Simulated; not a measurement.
```yaml
crystal:
  periodic: [false, false, false]
  atoms:
    - {symbol: N, position_ang: [-0.165691, 0.942167, -0.456017]}
    - {symbol: C, position_ang: [-0.079385, -0.235402, -0.049528]}
    - {symbol: O, position_ang: [0.686018, -0.650421, 0.946664]}
    - {symbol: F, position_ang: [-0.734736, -1.278281, -0.538742]}
    - {symbol: H, position_ang: [-0.813311, 1.030498, -1.230425]}
    - {symbol: H, position_ang: [1.149105, 0.127340, 1.281847]}
basis:
  gaussian: {orbitals: def2-TZVPP}
hamiltonian: {xc: pbe, dispersion: d4}
output: {forces: true, orbitals: {seedname: orbitals}}
```

Work out the structure from the coordinates.

The molecule is CH2FNO. SMILES: `[H]/N=C(/O)F`. It has no ring. Among its groups: imine, C–F bond. This geometry has Cs symmetry. All atoms lie on one plane. Coordination: 1 N bent; 1 C trigonal planar; 1 O bent.

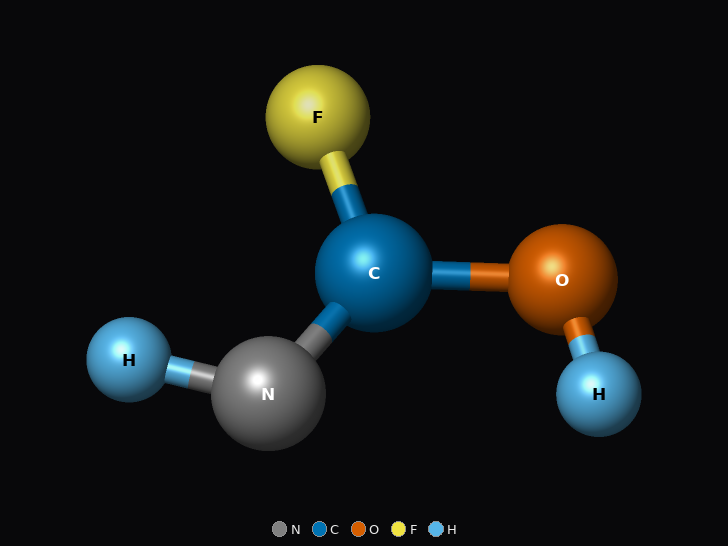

The picture comes from a calculation with the program.

Cost: a run of the PBE-D4/def2-TZVPP single point behind this (6 atoms in its input) needed 1.2 s (wall time) on 2 threads of Arm Neoverse V2. Launch command: `dft run in.yaml --threads 2 --pin off --events-out ev --progress --plain --max-ram 4352MiB`. The host was shared with other jobs. The program was a development build.
